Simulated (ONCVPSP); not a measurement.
**Pseudopotential generation for Si: ONCV, PBE**

Do these settings give a usable potential? It is generated, then checked for transferability, scattering, ghosts and hardness.

Method: ONCVPSP 4.0.1.1 (patched build), PBE, scalar-relativistic.

### Step 1. Settings

The settings as typed:

```json
{"element": "silicon (Si, Z = 14)", "type": "optimised norm-conserving Vanderbilt (ONCV)", "frozen core": "[He]", "valence charge": "12", "reference configuration": "2s2 2p6 3s2 3p2", "partial waves": "2s+3s: rc 0.90 bohr, ncon 3, nbas 7, qcut 10.9 1/bohr, 2 projectors; 2p+3p: rc 0.80 bohr, ncon 3, nbas 7, qcut 17.6 1/bohr, 2 projectors; d scattering state at 0.07 Ha: rc 0.75 bohr, ncon 4, nbas 7, qcut 15.3 1/bohr, 2 projectors, debl 1.2 Ha", "local potential": "polynomial inside 0.70 bohr (lpopt 5, dvloc0 2 Ha)", "core correction": "Teter function, fcfact 2.75, rcfact 1.65"}
```

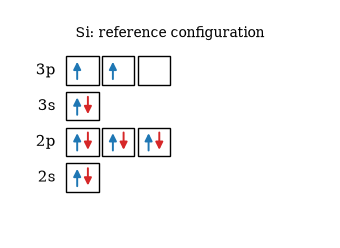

The outer shells as boxes. The arrows follow Hund's rule for the drawing; the calculation itself is spin-unpolarised.

An earlier all-electron run gives the scale for the radii.

All-electron outer shells of the reference configuration (PBE, scalar-relativistic, ld1.x):

```csv
shell,level (eV),outermost node (bohr),outermost maximum (bohr)
1s,-1785.94,–,0.07
2s,-139.50,0.15,0.45
2p,-95.56,–,0.39
3s,-10.81,0.72,1.80
3p,-4.08,0.72,2.17
```

### Step 2. Generating the potential

The input, Si.dat:

```
# ATOM AND REFERENCE CONFIGURATION
# atsym  z   nc   nv     iexc    psfile
  Si 14.00    1    4        4      upf
#
#   n    l    f
    1    0    2.00
    2    0    2.00
    2    1    6.00
    3    0    2.00
    3    1    2.00
#
# PSEUDOPOTENTIAL AND OPTIMIZATION
# lmax
    2
#
#   l,   rc,      ep,       ncon, nbas, qcut
    0    0.90    0.00    3    7   10.90
    1    0.80    0.00    3    7   17.60
    2    0.75    0.07    4    7   15.30
#
# LOCAL POTENTIAL
# lloc, lpopt,  rc(5),   dvloc0
    4    5    0.70    2.00
#
# VANDERBILT-KLEINMAN-BYLANDER PROJECTORs
# l, nproj, debl
    0    2    2.00
    1    2    3.80
    2    2    1.20
#
# MODEL CORE CHARGE
# icmod, fcfact, rcfact
    3    2.75    1.65
#
# LOG DERIVATIVE ANALYSIS
# epsh1, epsh2, depsh
   -7.00    5.00    0.04
#
# OUTPUT GRID
# rlmax, drl
    6.00    0.01
#
# TEST CONFIGURATIONS
# ncnf
    4
# nvcnf
#   n    l    f
    4
    2    0    2.00
    2    1    6.00
    3    0    2.00
    3    1    1.00
#
    4
    2    0    2.00
    2    1    6.00
    3    0    2.00
    3    1    0.00
#
    4
    2    0    2.00
    2    1    6.00
    3    0    1.00
    3    1    0.00
#
    4
    2    0    2.00
    2    1    6.00
    3    0    2.00
    3    1    1.50
#
```

Started as:

```
$ oncvpsp.x < Si.dat > Si.out
```

What the program wrote to Si.out (without the consistency checks and plot data):

```text
ONCVPSP  (Optimized Norm-Conservinng Vanderbilt PSeudopotential)
scalar-relativistic version 4.0.1.1, modified

#   n    l    f        energy (Ha)
    1    0    2.00    -6.5631993E+01
    2    0    2.00    -5.1265474E+00
    2    1    6.00    -3.5117357E+00
    3    0    2.00    -3.9736459E-01
    3    1    2.00    -1.4998149E-01

Reference configufation results
  iterations    26
  all-electron total energy (Ha)   -2.89836820D+02

Begin loop to  construct optimized pseudo wave functions
and semi-local pseudopoentials for all angular momenta

Calculating optimized projector #   1

 for l=   0

    Fraction of norm inside rc  0.904618
    Optimizing pswf for qcut=  10.88 a_B^-1,  ecut=  59.22 Ha
    Residual kinetic energy error=  6.51D-06 Ha

    Energy error per electron        Cutoff
         Ha          eV             Ha
         0.01000     0.27211       23.81
         0.00100     0.02721       30.70
         0.00010     0.00272       36.14
         0.00001     0.00027       52.12

Calculating optimized projector #   2

 for l=   0

    Fraction of norm inside rc  0.038926
    Optimizing pswf for qcut=  10.88 a_B^-1,  ecut=  59.22 Ha
    Residual kinetic energy error=  5.63D-06 Ha

    Energy error per electron        Cutoff
         Ha          eV             Ha
         0.01000     0.27211       17.35
         0.00100     0.02721       24.26
         0.00010     0.00272       31.02
         0.00001     0.00027       55.43

Calculating optimized projector #   1

 for l=   1

    Fraction of norm inside rc  0.846189
    Optimizing pswf for qcut=  17.59 a_B^-1,  ecut= 154.70 Ha
    Residual kinetic energy error=  2.07D-06 Ha

    Energy error per electron        Cutoff
         Ha          eV             Ha
         0.01000     0.27211       97.11
         0.00100     0.02721      117.02
         0.00010     0.00272      132.21
         0.00001     0.00027      144.36

Calculating optimized projector #   2

 for l=   1

    Fraction of norm inside rc  0.022699
    Optimizing pswf for qcut=  17.59 a_B^-1,  ecut= 154.70 Ha
    Residual kinetic energy error=  4.49D-07 Ha

    Energy error per electron        Cutoff
         Ha          eV             Ha
         0.01000     0.27211       69.93
         0.00100     0.02721       96.79
         0.00010     0.00272      118.54
         0.00001     0.00027      135.62

   Wellstate for l =  2  n =  3
     eigenvalue =   0.0700
     asymptotic potential =   0.5700
     half-point radius = 18.0706

   Wellstate for l =  2  n =  4
     eigenvalue =   1.2700
     asymptotic potential =   1.7700
     half-point radius =  3.8454

Calculating optimized projector #   1

 for l=   2

    Fraction of norm inside rc  0.000481
    Optimizing pswf for qcut=  15.27 a_B^-1,  ecut= 116.65 Ha
    Residual kinetic energy error=  7.48D-08 Ha

    Energy error per electron        Cutoff
         Ha          eV             Ha
         0.01000     0.27211        2.37
         0.00100     0.02721       11.41
         0.00010     0.00272       32.20
         0.00001     0.00027       62.34

Calculating optimized projector #   2

 for l=   2

    Fraction of norm inside rc  0.017618
    Optimizing pswf for qcut=  15.27 a_B^-1,  ecut= 116.65 Ha
    Residual kinetic energy error=  2.98D-06 Ha

    Energy error per electron        Cutoff
         Ha          eV             Ha
         0.01000     0.27211       24.24
         0.00100     0.02721       53.04
         0.00010     0.00272       80.88
         0.00001     0.00027      104.98

Construct Vanderbilt / Kleinmman-Bylander projectors

B matrix Hermiticity error, ll=   0
   1   2    5.0943E-04

  Orthonormal projector coefficients  4.4392E+00 -1.1379E+00

B matrix Hermiticity error, ll=   1
   1   2    2.6625E-04

  Orthonormal projector coefficients -1.8707E+01 -4.7572E+00

B matrix Hermiticity error, ll=   2
   1   2    1.1976E-06

  Orthonormal projector coefficients -1.8462E+01 -3.7323E+00

Model core correction analysis
  based on d2Exc/dn_idn_j

d2excae - all-electron derivatives

   -8.406219D-02   -7.550583D-02   -4.660926D-03   -2.231667D-03
   -7.550721D-02   -8.178019D-02   -4.943274D-03   -3.008819D-03
   -4.660509D-03   -4.942976D-03   -3.640456D-02   -2.812840D-02
   -2.231689D-03   -3.008900D-03   -2.812867D-02   -2.725833D-02

d2excps - pseudofunction derivatives with no core correction

   -8.528908D-02   -7.962278D-02   -5.063271D-03   -2.625267D-03
   -7.962431D-02   -8.310972D-02   -5.102059D-03   -3.043042D-03
   -5.063030D-03   -5.101774D-03   -3.644789D-02   -2.814913D-02
   -2.625377D-03   -3.043161D-03   -2.814940D-02   -2.725931D-02

rms 2nd derivative error    1.538305E-03

rmatch, rhocmatch    0.1864  127.0409

Teter function model core charge with specified parameters

d2excps - pseudofunction derivatives with core correction

   -7.671720D-02   -7.742256D-02   -4.316841D-03   -2.494058D-03
   -7.742203D-02   -8.210294D-02   -4.895800D-03   -2.968168D-03
   -4.316330D-03   -4.895521D-03   -3.638357D-02   -2.813756D-02
   -2.494058D-03   -2.968290D-03   -2.813783D-02   -2.725472D-02

rms 2nd derivative error    1.964949E-03

Pseudoatom total energy -101.280392

Diagnostic tests using Vanderbilt-Kleinman-Bylander pseudopotentials
  1 or more projectors used as specified by nproj input data

   l    rcore       rmatch      e in        delta e   norm test  slope test

   0   0.9045223   0.9319856  -5.1265474  -0.0000046   1.0003251   1.0003231
   0   0.9045223   0.9319856  -0.3973646   0.0000127   1.0000468   1.0000528

   1   0.8025270   0.8268935  -3.5117357  -0.0000731   1.0001675   1.0001976
   1   0.8025270   0.8268935  -0.1499815   0.0000135   1.0001193   1.0001220

   2   0.7514185   0.7742332   0.0700000   0.0000901   1.0001505   1.0001505
   2   0.7514185   0.7742332   1.2700000   0.0001235   1.0001748   1.0001748

 Testing for bound ghosts
   n   l    E NL Schr. Eq   E Basis Diag.   E Cutoff

   1   0       -5.126552       -5.126529    231.23
   2   0       -0.397352       -0.010393    231.23

   2   1       -3.511809       -3.510865    345.72
   3   1       -0.149968        0.718311    345.72

 Testing for highly-localized positive-energy ghosts
       l    <radius>/rc     E Basis Diag.   E Cutoff

Test configuration 0

   n   l     f        eae           eps        diff
   1   0  2.0000  -65.63199305
   2   0  2.0000   -5.12654738   -5.12655198   -4.61D-06
   2   1  6.0000   -3.51173570   -3.51180879   -7.31D-05
   3   0  2.0000   -0.39736459   -0.39735188    1.27D-05
   3   1  2.0000   -0.14998149   -0.14996798    1.35D-05

    Total energies and differences
      AE_ref= -2.89836820D+02  AE_tst= -2.89836820D+02  dif=  0.00D+00
      PS_ref= -1.01280392D+02  PS_tst= -1.01280392D+02  dif= -1.14D-13
      PSP excitation error=  1.14D-13

Test configuration 1

   n   l     f        eae           eps        diff
   1   0  2.0000  -65.98789348
   2   0  2.0000   -5.47570426   -5.47565773    4.65D-05
   2   1  6.0000   -3.86146401   -3.86094053    5.23D-04
   3   0  2.0000   -0.69950321   -0.69948355    1.97D-05
   3   1  1.0000   -0.42834919   -0.42830063    4.86D-05

    Total energies and differences
      AE_ref= -2.89836820D+02  AE_tst= -2.89552380D+02  dif=  2.84D-01
      PS_ref= -1.01280392D+02  PS_tst= -1.00995965D+02  dif=  2.84D-01
      PSP excitation error=  1.38D-05

Test configuration 2

   n   l     f        eae           eps        diff
   1   0  2.0000  -66.43699071
   2   0  2.0000   -5.90942986   -5.90941908    1.08D-05
   2   1  6.0000   -4.29635628   -4.29472132    1.63D-03
   3   0  2.0000   -1.04868596   -1.04864125    4.47D-05

    Total energies and differences
      AE_ref= -2.89836820D+02  AE_tst= -2.88964655D+02  dif=  8.72D-01
      PS_ref= -1.01280392D+02  PS_tst= -1.00408306D+02  dif=  8.72D-01
      PSP excitation error=  8.02D-05

Test configuration 3

   n   l     f        eae           eps        diff
   1   0  2.0000  -67.01663042
   2   0  2.0000   -6.46352154   -6.46522551   -1.70D-03
   2   1  6.0000   -4.85157200   -4.85038993    1.18D-03
   3   0  1.0000   -1.45115744   -1.45124928   -9.18D-05

    Total energies and differences
      AE_ref= -2.89836820D+02  AE_tst= -2.87716225D+02  dif=  2.12D+00
      PS_ref= -1.01280392D+02  PS_tst= -9.91598233D+01  dif=  2.12D+00
      PSP excitation error=  2.69D-05

Test configuration 4

   n   l     f        eae           eps        diff
   1   0  2.0000  -65.79727539
   2   0  2.0000   -5.28940404   -5.28937300    3.10D-05
   2   1  6.0000   -3.67481114   -3.67464322    1.68D-04
   3   0  2.0000   -0.54123268   -0.54121742    1.53D-05
   3   1  1.5000   -0.28211053   -0.28208504    2.55D-05

    Total energies and differences
      AE_ref= -2.89836820D+02  AE_tst= -2.89729458D+02  dif=  1.07D-01
      PS_ref= -1.01280392D+02  PS_tst= -1.01173034D+02  dif=  1.07D-01
      PSP excitation error=  4.15D-06
```

It took 3.5 s on 1 thread of Neoverse-V2, shared host.

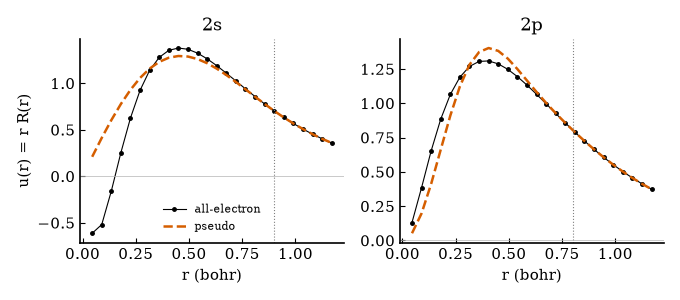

All-electron and pseudo partial waves (2s, 2p), with the matching radii dotted. The curves join 26 sampled radii.

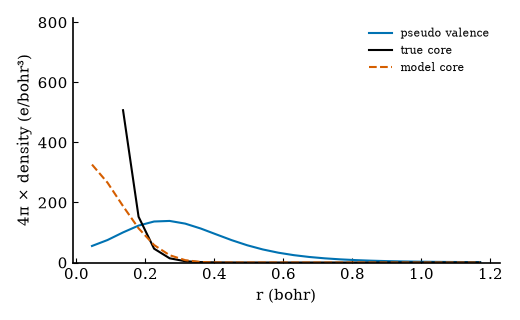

Valence density, true core and model core. The true core is left out near the nucleus, where the program caps it.

### Step 3. The configuration tests of the same run

The tests as a table, with energies relative to 2s2 2p6 3s2 3p2.

```tsv
valence configuration	charge	ΔE all-electron (eV)	error AE − PS (meV)
2s2 2p6 3s2 3p1	+1	7.740	+0.4
2s2 2p6 3s2 3p0	+2	23.733	+2.2
2s2 2p6 3s1 3p0	+3	57.704	+0.7
2s2 2p6 3s2 3p1.5	+0.5	2.921	+0.1
```

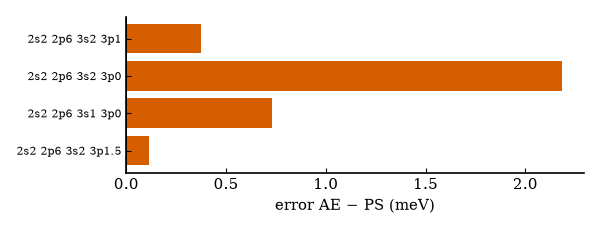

Error of the potential in each test configuration.

### Step 4. Scattering by logarithmic derivatives

Taken from the files of the generation run. The phase is arctan(r·R′/R) of the radial function R, unwrapped, with energies in Ha. A pole is an energy at which the radial function vanishes at the test radius. The pseudo phase is shifted by a multiple of π to meet the all-electron one at the reference energy. Levels narrower than the energy grid can be missing from the poles. The last column is the largest difference on the grid between −0.5 and +0.5 Ha.

| channel | radius (bohr) | reference (Ha) | poles AE | poles PS | window around the reference with phases within 0.05 rad (Ha) | largest difference near zero (rad) |
| --- | --- | --- | --- | --- | --- | --- |
| s | 0.92 | -0.40 | -3.61 | -3.61 | the whole range | 0.000 |
| p | 0.81 | -0.15 | -1.47 | -1.47 | the whole range | 0.000 |
| d | 0.76 | 0.07 | none | none | the whole range | 0.000 |

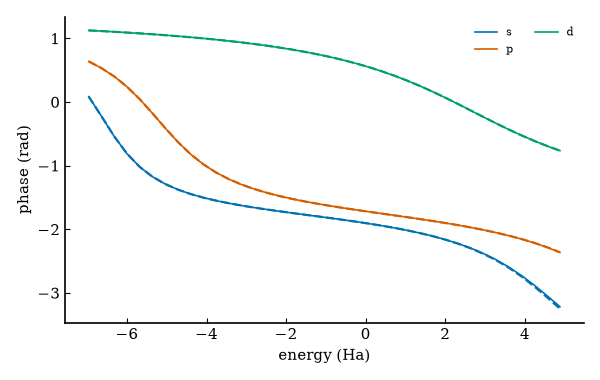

Phases by channel: all-electron solid, pseudo dashed.

### Step 5. Convergence and ghost test

From the same output: the cutoffs (Ha) at which the residual kinetic energy of the hardest occupied pseudo-wave falls to 1 and 0.1 mHa per electron are 117 Ha and 132 Ha.

The program's own ghost test: no bound ghost flagged; no localised positive-energy state flagged.

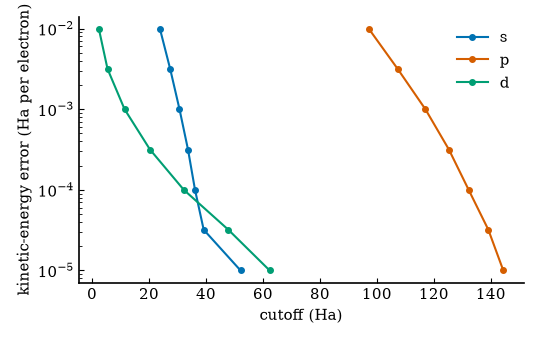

Convergence profile of the first projector's wave in each channel.

### Step 6. Results

| quantity | value |
| --- | --- |
| cutoffs for 1 and 0.1 mHa per electron, occupied waves | 117 Ha and 132 Ha |
| bound ghosts | none found |
| GHOST(+) flags | none at low energy |
| largest test error (AE − PS) | +2.2 meV, for 2s2 2p6 3s2 3p0 |
| largest phase difference near zero energy, channels read | 0.000 rad |
| rms error of d²Exc/dn², without and with the model core | 1.54 and 1.96 mHa |

The worst unpolarised test, 2s2 2p6 3s2 3p0, is off by 2.2 meV on 23.7 eV; by total energies transferability rates as very good. The potential is very hard: the looser tolerance needs 117 Ha. At the looser tolerance the 2p wave is the slowest; 3p needs 97 Ha. It is free of bound ghosts as far as tested. Near zero energy the phases of the channels with partial waves agree within 0.001 rad. These are tests on the free atom; a crystal test is still owed.
